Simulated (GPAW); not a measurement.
# Si chain with one Al atom in line: one junction, four ways to compute it

The conductance of a Si chain with one Al atom in line at zero bias, for electrons of each energy, on one geometry (GPAW), by PBE and DZP basis; PBE and SZP basis; PBE and SZ basis; LDA and DZP basis. SZ, SZP and DZP are atomic-orbital bases of growing size. The atoms stand where they were built, without relaxation. Both spins are treated alike.

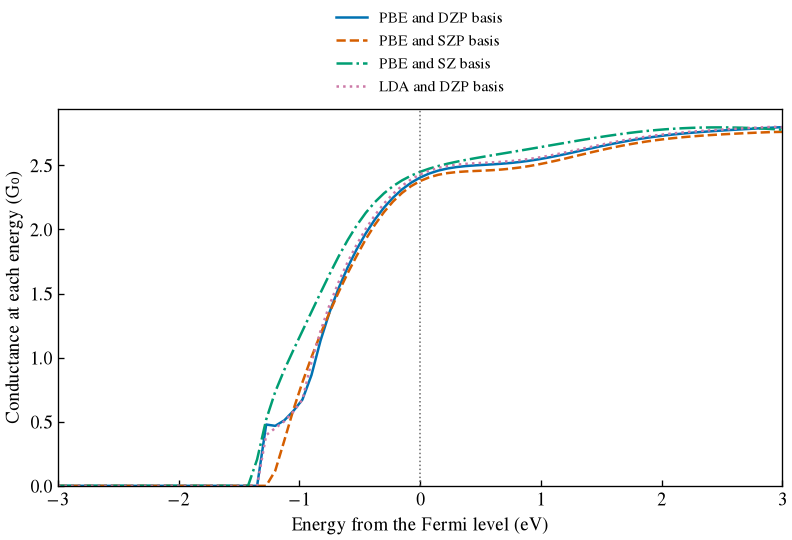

| run | conductance at the Fermi level (G₀ = 2e²/h) |
| --- | --- |
| PBE and DZP basis | 2.40 |
| PBE and SZP basis | 2.38 |
| PBE and SZ basis | 2.45 |
| LDA and DZP basis | 2.43 |

At the Fermi level the conductances lie within 4 % of each other. Over the whole window the curves differ from the first one by 0.08, 0.14 and 0.02 (root mean square). The largest difference from the first one anywhere in the window is 0.54 G₀.

Measured cost of this study's runs, whether or not they are used above (GPAW, transmission, AlSi10, 11 atoms, k-mesh 1×1×3, transverse mesh 1×1), all on 1 thread of Arm Neoverse N1, shared host:

| level | basis | wall time |
| --- | --- | --- |
| PBE, LCAO | dzp | 52 s |
| PBE, LCAO | szp(dzp) | 42 s |
| PBE, LCAO | sz(dzp) | 30 s |
| LDA, LCAO | dzp | 47 s |
